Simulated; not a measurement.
## What other settings do to the phonons of NaVSe3 (model cell, started as cubic perovskite with V in the octahedra)

Aim: a phonon run on NaVSe3 (model cell, started as cubic perovskite with V in the octahedra) at the usual settings, then tests of other inputs against it.

Calculated with an electronic-structure code; DFT PBE, scalar-relativistic, plane waves, PAW; PAW set soft_1.

The structure was built from a prototype and need not be the compound's stable phase.

### Step 1. The structure

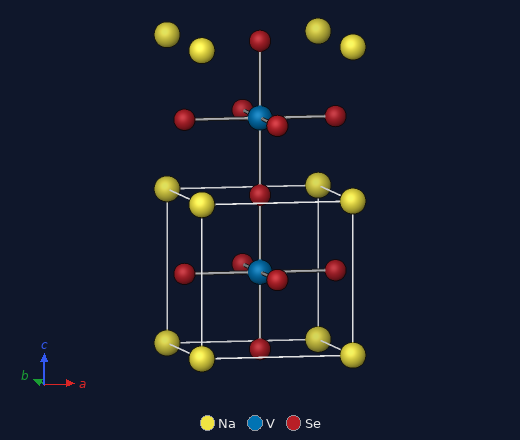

Start, viewed slightly off an axis; sodium yellow, vanadium blue, selenium red. 1×1×2 cells are drawn. Some periodic images of atoms are drawn too.

### Step 2. Zone-centre response

The cell comes from relaxations at this level that are not shown. The zone centre comes first: it holds the modes that light can see, as far as symmetry allows. No field response is asked, since the mesh shows no gap.

input.yaml reads:

```yaml
crystal:
  lattice:
    - [4.8932201373, 0.0, 0.0]
    - [0.0, 4.8932201373, 0.0]
    - [0.0, 0.0, 4.8932201373]
  atoms:
    - { symbol: Na, position: [0.0, 0.0, 0.0] }
    - { symbol: V, position: [0.5, 0.5, 0.5] }
    - { symbol: Se, position: [0.5, 0.5, 0.0] }
    - { symbol: Se, position: [0.5, 0.0, 0.5] }
    - { symbol: Se, position: [0.0, 0.5, 0.5] }
kpoints:
  mp_grid: { grid: [8, 8, 8] }
hamiltonian:
  xc: pbe
  pseudopotentials: { kind: paw, paw: { folder: soft_1 } }
scf:
  occupations: { method: methfessel_paxton, width: 0.2 }
output:
  eigenvalues: true
phonons:
  method: dfpt
```

On the command line:

```sh
> dft run input.yaml --threads 4 --pin off --max-ram 16384MiB --backend cpu --events-out ev --progress --plain --runs-dir out
```

Numbers of over 12 decimals in the logs are rounded to 6 here.

Output:

```text
zone centre: on kpoints.mp_grid the ground state, and the responses unless they are solved on pairs of k-points, stand on 125 of the mesh's 512 k-points, reduced under 8 symmetry operations, with k and −k counted as one. Each operation leaves every solved displacement unchanged or reverses it
Engine: dft, aarch64-unknown-linux-gnu
Pseudopotentials: kind: paw
Pseudopotential: Na, paw, valence charge 9, recommended cutoff 420 eV (normal), soft_1/Na.paw
Pseudopotential: V, paw, valence charge 13, recommended cutoff 420 eV (normal), soft_1/V.paw
Pseudopotential: Se, paw, valence charge 16, recommended cutoff 420 eV (normal), soft_1/Se.paw
Functional definition: PBE
  parameter kappa = 0.804
  parameter beta = 0.066725
  exchange = pbe_x(kappa = kappa, mu = beta*pi^2/3)
  correlation = pbe_c(beta = beta)
Crystal: 5 atoms, lattice volume = 117.161 Å³
Basis set: ecut = 420 eV, 2301 PW (Γ), exchange–correlation on 72×72×72 points (8 copies of the dense FFT grid, shifted against one another)
Bands: 42, of which v1, the nominal top of the filled ones, is band 35 counted from 1 (34 counted from 0)
Symmetry: 48 space group operations
k-points: 125 of 512 (irreducible under 8 space group operations)
Non-local potential: Na, projectors of the file, l = 0: 3, l = 1: 2, l = 2: 1
Non-local potential: V, projectors of the file, l = 0: 3, l = 1: 2, l = 2: 3, l = 3: 1
Non-local potential: Se, projectors of the file, l = 0: 2, l = 1: 2, l = 2: 3, l = 3: 1
PAW form: soft (Blöchl's): semilocal exchange-correlation on the pseudo side does not see the compensation charge
PAW one-centre angular grid: Na, 110 points (default); XC on 64 Gauss nodes
PAW one-centre angular grid: V, 590 points (default); XC on 64 Gauss nodes
PAW one-centre angular grid: Se, 590 points (default); XC on 64 Gauss nodes
Initial density: superposition of atomic densities (chi_scale 0.1, normalization cell, long waves kept (reshape's long-wave potential 0.00 eV rms))
Initial wavefunctions: pseudopotential atomic-orbital guess
Functional: x = pbe(κ = 0.804, μ = 0.219515), c = pbe(β = 0.066725)
SCF iter   1: F=—  HF=-20814.864151 eV  |F-HF|=—  |Δ(HF+E_count)|=         —  Δρ=2.52e-1  dr2=1.22e2  ethr=3.10e-3  ⟨swp⟩=5.7  Hψ=18150  notcnv=0
preconditioner: auto → LDOS  [metal: Δε(μ)=0.051 eV  Ē_g=7.100 eV  σ=0.200 eV  W_gap=0.21  n_scr=26 (ndim 8)  ℏωp=16.8 eV  f_vac=0.015  D(μ)=7.84/eV (n_scr^D=80)  β→1.0]
SCF iter   2: F=—  HF=-20809.353352 eV  |F-HF|=—  |Δ(HF+E_count)|=    5.51e0  S|Δr|=    0.00e0  Δρ=7.89e-2  dr2=1.17e1  ethr=3.10e-3  ⟨swp⟩=3.9  Hψ=12155  notcnv=0  defer=35
SCF iter   3: F=—  HF=-20808.874757 eV  |F-HF|=—  |Δ(HF+E_count)|=   4.79e-1  S|Δr|=    0.00e0  Δρ=3.47e-2  dr2=5.72e-1  ethr=3.10e-3  ⟨swp⟩=3.1  Hψ=11274  notcnv=0  defer=26
SCF iter   4: F=—  HF=-20808.465458 eV  |F-HF|=—  |Δ(HF+E_count)|=   4.09e-1  S|Δr|=    0.00e0  Δρ=4.24e-3  dr2=2.44e-2  ethr=8.17e-4  ⟨swp⟩=2.6  Hψ=11074  notcnv=0
SCF iter   5: F=—  HF=-20808.468217 eV  |F-HF|=—  |Δ(HF+E_count)|=   2.76e-3  S|Δr|=    0.00e0  Δρ=1.56e-3  dr2=2.77e-3  ethr=3.49e-5  ⟨swp⟩=2.0  Hψ=7077  notcnv=0
SCF iter   6: F=—  HF=-20808.468289 eV  |F-HF|=—  |Δ(HF+E_count)|=   7.16e-5  S|Δr|=    0.00e0  Δρ=3.56e-4  dr2=1.65e-4  ethr=3.95e-6  ⟨swp⟩=2.2  Hψ=7884  notcnv=0
SCF iter   7: F=—  HF=-20808.468325 eV  |F-HF|=—  |Δ(HF+E_count)|=   3.59e-5  S|Δr|=    0.00e0  Δρ=1.53e-4  dr2=3.25e-5  ethr=2.36e-7  ⟨swp⟩=2.2  Hψ=9430  notcnv=0
SCF iter   8: F=—  HF=-20808.468326 eV  |F-HF|=—  |Δ(HF+E_count)|=   1.65e-6  S|Δr|=    0.00e0  Δρ=2.15e-5  dr2=3.14e-7  ethr=4.64e-8  ⟨swp⟩=1.7  Hψ=6430  notcnv=0
SCF iter   9: F=—  HF=-20808.468330 eV  |F-HF|=—  |Δ(HF+E_count)|=   3.40e-6  S|Δr|=    0.00e0  Δρ=5.63e-6  dr2=3.23e-8  ethr=4.49e-10  ⟨swp⟩=2.0  Hψ=9796  notcnv=0
SCF iter  10: F=—  HF=-20808.468330 eV  |F-HF|=—  |Δ(HF+E_count)|=   2.07e-8  S|Δr|=    0.00e0  Δρ=1.30e-6  dr2=2.64e-9  ethr=4.61e-11  ⟨swp⟩=2.0  Hψ=6262  notcnv=0
SCF iter  11: F=-20808.468330 eV  HF=-20808.468330 eV  |F-HF|=3.64e-12  |Δ(HF+E_count)|=  4.73e-10  S|Δr|=    0.00e0  Δρ=6.43e-8  dr2=8.01e-12  ethr=1.00e-12  ⟨swp⟩=5.1  Hψ=24519  notcnv=0
SCF 1 converged in 11 iterations: F = -20808.468330 eV  dr2 = 8.01e-12
  greatest PAW one-centre occupation: 1.000 electrons in one spin orbital (limit 2), on the Se atom at site 3 (counted from 0), in its partial waves of l = 2
DFPT response loops at Γ: preconditioner auto → Kerker (q_TF=auto, 2.504 Å⁻¹) (partly filled bands, converged f_vac=0.118); β = 1.00, the filter's whole step (`scf.mixing.beta` (0.50) is not read by the response loops under this deck's `scf.mixing.preconditioner`; to damp them name `kerker` or `kerker_dos`, under which they read `scf.mixing.beta`, and type it under 1.00, their step now; both keys bind the ground state too); Broyden in place of MSR1
SCF converged after 11 iterations
Stability not checked: this state was not tested for a lower state beside it, because cold or Methfessel-Paxton smearing, or corrected tetrahedra, fill the levels in a way that the test cannot read (fill_not_monotonic; see scf.lower_state_search)
Free energy (F): -20808.468330 eV
Harris-Foulkes:  -20808.468330 eV  (|F-HF|=3.64e-12)
Internal energy: -20808.476472 eV  (E = F + TS)
E sigma→0 (E₀):  -20808.470365 eV
Entropy (-TS):   0.008142 eV (1.628 meV/atom)
Fermi energy:    7.350190 eV
--- Per-component energies (eV) ---
  E_band       = -1653.597228
  E_kinetic    = 740.245468
  E_local      = -11388.431613  (includes V_loc(G=0)·N_el)
  E_nonlocal   = -704.248966
  E_hartree    = 5518.967980
  E_xc         = -406.914974
  E_vxc        = -463.628823  (∫ρ·V_xc dr)
  E_paw        = -7808.839092  (= ΣΔE_a)
  E_vpaw       = -875.469158  (= ΣTr[D̂ρ^β])
  E_aug_tail   = 0.000081  (compensation charges beyond the density's cutoff)
  E_ewald      = -6759.255354
  E_smearing   = 0.008142  (= −TS)
  E_closure    = -0.000000  (closes the sum)
  Σ components = -20808.468330   (vs F -20808.468330, Δ=0.00e0)
--- Band table (eV; the first three rows and the last of 125) ---
  k-point 0: bands = [... 31 lower, 6.2427, 6.4745, 6.4745, 6.4745, 7.0754, 7.0754, 7.0754, 7.5632, ... 3 higher]
  k-point 1: bands = [... 31 lower, 6.1419, 6.3657, 6.4783, 6.6949, 6.6949, 7.3090, 7.3090, 7.5671, ... 3 higher]
  k-point 2: bands = [... 31 lower, 5.4726, 5.9198, 6.4875, 6.7701, 6.7701, 7.5740, 7.7415, 7.7415, ... 3 higher]
  k-point 124: bands = [... 31 lower, 3.5383, 7.8302, 7.8302, 7.8302, 8.0036, 8.0036, 8.0036, 9.4839, ... 3 higher]
--- Phonons (Γ-DFPT): 4 representative perturbations + reference, on 125 of 512 k-points (Σ response iterations 12) ---
  k mesh reduced under 8 symmetry operations, with k and −k counted as one. Each operation leaves every solved displacement unchanged or reverses it
  ASR residual: 5.072e-5 → 0.000e0 eV/Å²; symmetrization residual: 8.184e-6 eV/Å²
  ASR residual per site (eV/Å²): 2.86e-5 5.07e-5 5.34e-6 5.34e-6 5.34e-6
  Γ frequencies (cm⁻¹): -132.75 -132.75 -132.75 0.00 0.00 0.00 28.28 28.28 28.28 36.52 36.52 36.52 200.15 200.15 200.15
  non-analytic LO–TO correction: not included (Born effective charges unavailable; polar crystals: no LO–TO splitting at Γ)
```

It took 1.8 min on 4 threads of Arm Neoverse V1, shared host; peak memory 2.1 GiB; 7 min of CPU time.

This run has no spin polarisation, although V can carry a moment.

Numbers from this step:

```yaml
volume_per_atom: 23.43 Å³
gap_on_the_k_mesh: 0 eV
sum_rule_residual_before_enforcement: 5.07e-5 eV/Å²
point_group: m-3m
highest_optical_mode_at_the_zone_centre_no_lo_to_term: 200.2 cm⁻¹
lowest_optical_zone_centre_mode: -132.8 cm⁻¹
```

Patterns of degenerate modes are one choice out of their space. Modes at Γ, with each element's share of the kinetic energy (negative means imaginary):

| mode | frequency (cm⁻¹) | symmetry | Na % | V % | Se % |
| --- | --- | --- | --- | --- | --- |
| 1 | -132.8 | T1u | 0 | 73 | 27 |
| 2 | -132.8 | T1u | 0 | 73 | 27 |
| 3 | -132.8 | T1u | 0 | 73 | 27 |
| 4 | 0.0 | acoustic | 7 | 16 | 76 |
| 5 | 0.0 | acoustic | 7 | 16 | 76 |
| 6 | 0.0 | acoustic | 7 | 16 | 76 |
| 7 | 28.3 | T2u | 0 | 0 | 100 |
| 8 | 28.3 | T2u | 0 | 0 | 100 |
| 9 | 28.3 | T2u | 0 | 0 | 100 |
| 10 | 36.5 | T1u | 92 | 1 | 7 |
| 11 | 36.5 | T1u | 92 | 1 | 7 |
| 12 | 36.5 | T1u | 92 | 1 | 7 |
| 13 | 200.2 | T1u | 0 | 10 | 90 |
| 14 | 200.2 | T1u | 0 | 10 | 90 |
| 15 | 200.2 | T1u | 0 | 10 | 90 |

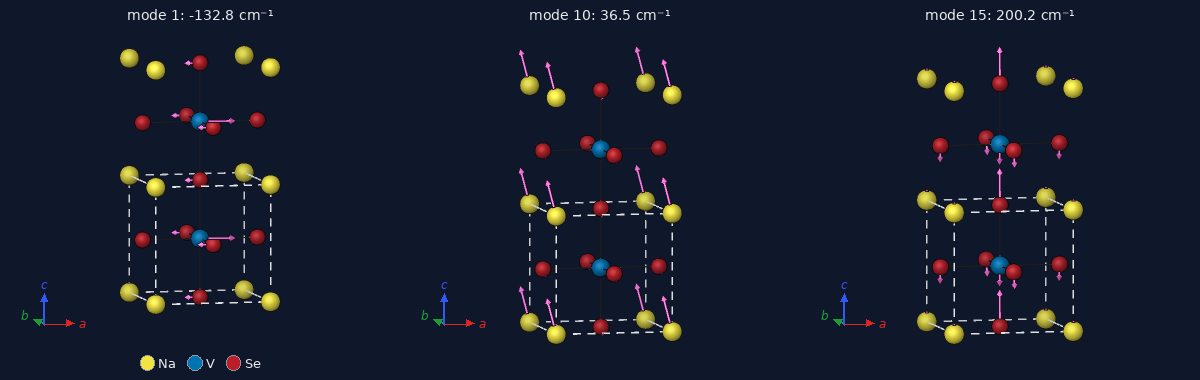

Displacement patterns of modes 1, 10 and 15 at Γ; arrows are exaggerated. 1×1×2 cells are drawn. Some periodic images of atoms are drawn too.

Before it was imposed, the acoustic sum rule was missed by 5.1e-5 eV/Å². Small misses are needed for a sound result but don't prove that mesh and cutoff are converged. The lowest optical mode is imaginary, 132.8i cm⁻¹, so the energy falls along it.

### Step 3. Phonons on a q mesh

Stability and thermal properties need the whole zone. Linear response on a 2×2×2 q mesh gives force constants as far as a supercell of that size would.

input.yaml, as its differences from that of step 2:

```diff
@@ -22 +22,8 @@
   method: dfpt
+  qmesh: [2, 2, 2]
+  temperatures: { t_max: 1000, t_step: 50 }
+  qpath:
+    path:
+      - [[0.0, 0.0, 0.0], [0.0, 0.5, 0.0], [0.5, 0.5, 0.0], [0.0, 0.0, 0.0], [0.5, 0.5, 0.5], [0.0, 0.5, 0.0]]
+      - [[0.5, 0.5, 0.5], [0.5, 0.5, 0.0]]
+    npoints: 10
```

Output:

```text
[...]
Crystal: 5 atoms, lattice volume = 117.161 Å³
Basis set: ecut = 420 eV, 2301 PW (Γ), exchange–correlation on 72×72×72 points (8 copies of the dense FFT grid, shifted against one another)
Bands: 42, of which v1, the nominal top of the filled ones, is band 35 counted from 1 (34 counted from 0)
Symmetry: 48 space group operations
k-points: 35 of 512
[...]
SCF iter   1: F=—  HF=-20814.864335 eV  |F-HF|=—  |Δ(HF+E_count)|=         —  Δρ=2.52e-1  dr2=1.22e2  ethr=3.10e-3  ⟨swp⟩=5.6  Hψ=5065  notcnv=0
[...]
SCF iter  11: F=-20808.468330 eV  HF=-20808.468330 eV  |F-HF|=0.00e0  |Δ(HF+E_count)|=  4.69e-10  S|Δr|=    0.00e0  Δρ=6.58e-8  dr2=8.92e-12  ethr=1.00e-12  ⟨swp⟩=4.9  Hψ=6788  notcnv=0
the search or the solves at the SCF's close seem to have found levels that the self-consistency loop had missed (the run counts 1). By its estimate they hold under 1e-12 electrons; where the run keeps them, the occupations were computed again with them
SCF 1 converged in 11 iterations: F = -20808.468330 eV  dr2 = 8.92e-12
[...]
iter 1 solved again at ethr=2.43e-7 eV; its pass at ethr=3.10e-3 eV (dr2=1.70e-4 eV) is discarded
SCF iter   1: F=—  HF=-20808.468330 eV  |F-HF|=—  |Δ(HF+E_count)|=         —  Δρ=5.24e-7  dr2=2.29e-10  ethr=2.43e-7  ⟨swp⟩=3.0  Hψ=8395  notcnv=0
eigensolver tolerance schedule: the retry pair's looser diagonalisation over-reported the residual by 740783.21 of it (diagonalisation noise at an unbounded share of the residual, at the tolerance the schedule requests for it); recorded, not acted on — ethr = c·dr2/N_el stays at c = 1.0e-1
[...]
SCF iter   2: F=—  HF=-20808.468330 eV  |F-HF|=—  |Δ(HF+E_count)|=   1.15e-7  S|Δr|=    0.00e0  Δρ=7.12e-7  dr2=5.36e-10  ethr=1.00e-12  ⟨swp⟩=3.9  Hψ=4372  notcnv=0
[...]
SCF iter   6: F=-20808.468330 eV  HF=-20808.468330 eV  |F-HF|=0.00e0  |Δ(HF+E_count)|=  3.64e-12  S|Δr|=    0.00e0  Δρ=1.62e-8  dr2=2.90e-13  ethr=1.00e-12  ⟨swp⟩=2.0  Hψ=4156  notcnv=0
SCF 2 converged in 6 iterations: F = -20808.468330 eV  dr2 = 2.90e-13
phonons: the bands overlap, so this run is a metal and interpolates without the dipole-dipole term. If the crystal is really an insulator or semiconductor, its LO-TO splitting is missing
NSCF: frozen V_eff on 35 k-points
WARN: eigensolver did not converge (k=5): 1 band(s) unlocked after 20 sweeps at ethr=1.09e-12 eV (storage-precision floor; scheduled 1.00e-12 eV) (lowest unlocked band 41, counted from 0; max residual 3.06e-5 eV among the unlocked bands, 3.06e-5 eV over every band; other slots of this pass that fall short are told together in one closing line; warning suppressed until the next SCF loop or pass starts)
WARN: eigensolver did not converge in 5 slots of this pass, the one above among them; of largest residual over every band (k=9): 1 band(s) unlocked (lowest unlocked band 41, counted from 0; max residual 3.07e-3 eV among the unlocked bands, 3.07e-3 eV over every band); of lowest unlocked band (k=5): band 41
[...]
DFPT response loops at q = (0, 0, 0) (fractional): preconditioner auto → Kerker (q_TF=auto, 2.504 Å⁻¹) (partly filled bands, converged f_vac=0.118); β = 1.00, the filter's whole step (`scf.mixing.beta` (0.50) is not read by the response loops under this deck's `scf.mixing.preconditioner`; to damp them name `kerker` or `kerker_dos`, under which they read `scf.mixing.beta`, and type it under 1.00, their step now; both keys bind the ground state too); Broyden in place of MSR1
[...]
SCF converged after 11 iterations
[...]
Free energy (F): -20808.468330 eV
[...]
Internal energy: -20808.476472 eV  (E = F + TS)
E sigma→0 (E₀):  -20808.470365 eV
Entropy (-TS):   0.008142 eV (1.628 meV/atom)
Fermi energy:    7.350190 eV
[...]
--- Band table (eV; the first three rows and the last of 35) ---
  k-point 0: bands = [... 31 lower, 6.2427, 6.4745, 6.4745, 6.4745, 7.0754, 7.0754, 7.0754, 7.5632, ... 3 higher]
  k-point 1: bands = [... 31 lower, 6.1419, 6.3657, 6.4783, 6.6949, 6.6949, 7.3090, 7.3090, 7.5671, ... 3 higher]
  k-point 2: bands = [... 31 lower, 5.4726, 5.9198, 6.4875, 6.7701, 6.7701, 7.5740, 7.7415, 7.7415, ... 3 higher]
  k-point 34: bands = [... 31 lower, 3.5383, 7.8302, 7.8302, 7.8302, 8.0036, 8.0036, 8.0036, 9.4839, ... 3 higher]
--- Phonons (Γ-DFPT): 4 representative perturbations + reference (Σ response iterations 12) ---
  ASR residual: 5.461e-5 → 0.000e0 eV/Å²; symmetrization residual: 8.115e-6 eV/Å²
  ASR residual per site (eV/Å²): 2.63e-5 5.46e-5 5.90e-6 5.90e-6 5.90e-6
[...]
--- Phonons (arbitrary-q DFPT): 4 irreducible q on the 2×2×2 mesh ---
  q = [0.0000, 0.0000, 0.0000] (star 1, of the zone-centre solve; hermiticity 1.96e-6, symmetrization 1.64e-11): -132.75 -132.75 -132.75 -0.00 0.00 0.00 28.28 28.28 28.28 36.52 36.52 36.52 200.15 200.15 200.15
  q = [0.0000, 0.0000, -0.5000] (star 3, 9 solved perturbations in 975 linear systems a pass and spin channel, the states on 125 of 512 k-point pairs; hermiticity 6.53e-7, symmetrization 1.32e-11): -122.59 -122.59 4.34 4.34 37.18 37.18 46.65 50.24 52.27 84.75 84.75 124.93 190.22 190.22 206.31
[...]
sum rule: each row above includes the acoustic sum rule's correction from the zone centre's row sums; it moved no ω² by more than (0.56 cm⁻¹)²
  mesh force constants: q→R imaginary residual 3.42e-18; ASR residual 5.461e-5 → 0.000e0 eV/Å²; symmetrization residual 1.243e-14 eV/Å²
  interpolated dispersion: 62 rows × 15 modes
  density of states and harmonic sums: on the 14×14×14 q-mesh, interpolated from the force constants of a 2×2×2 supercell (no non-analytic term)
  largest difference from the sums on the solved wave vectors: F 2.92e-1 eV, S 3.70e-4 and C_V 7.78e-5 eV/K
  zero-point energy: 0.064250 eV/cell   skipped modes (ω ≤ 0): 535, of them read as no rigid motion or as one in doubt: 532 (4.528e0 modes/cell left out, lowest -132.75 cm⁻¹)   left out of the sums: 3.02e-1 of the cell's modes: C_V's classical limit lies that fraction below 3 k_B per atom; for a crystal, a wire or a layer, F and S can be off by more, and a phonons.interpolated_qmesh denser along its periods is the remedy for the sampling
```

Elapsed: 8.6 min, on 4 threads; peak memory 1.8 GiB.

This step gave:

```yaml
sum_rule_residual_before_enforcement: 5.46e-5 eV/Å²
lowest_frequency_on_the_path: -132.8 cm⁻¹
highest_frequency_on_the_path_or_at_a_solved_wavevector: 251.7 cm⁻¹
lowest_mode_on_the_q_mesh_acoustic_modes_at_gamma_apart: -132.8 cm⁻¹
```

Frequencies (cm⁻¹) solved at each irreducible wavevector; negative means imaginary. Frequencies by wavevector, by row:

| q in reciprocal lattice units | star | mode 1 | mode 2 | mode 3 | mode 4 | mode 13 | mode 14 | mode 15 |
| --- | --- | --- | --- | --- | --- | --- | --- | --- |
| 0 0 0 | 1 | -132.8 | -132.8 | -132.8 | 0 | 200.2 | 200.2 | 200.2 |
| 0 0 -0.5 | 3 | -122.6 | -122.6 | 4.3 | 4.3 | 190.2 | 190.2 | 206.3 |
| 0 -0.5 -0.5 | 3 | -114.1 | -48.7 | -46.3 | -46.3 | 127.7 | 178.8 | 230.2 |
| -0.5 -0.5 -0.5 | 1 | -91.2 | -91.2 | -49.2 | -49.2 | 126.8 | 126.8 | 251.7 |

Symmetry leaves 4 wavevectors to solve. The lowest mode among them, the acoustic zeros apart, lies at Γ and is imaginary, 132.8i cm⁻¹, so the energy falls along it.

(Part 1 of 2 ends here.)

[Logs are printed without paths, hosts, clocks, repeated set-up lines and the standing remarks that a program may print on its own settings, such as how far it seeks lower states.]

[Hosts, paths, dates, database ids (printed as entryN), source tags and the programs' standing remarks are cut or masked in the printed files.]
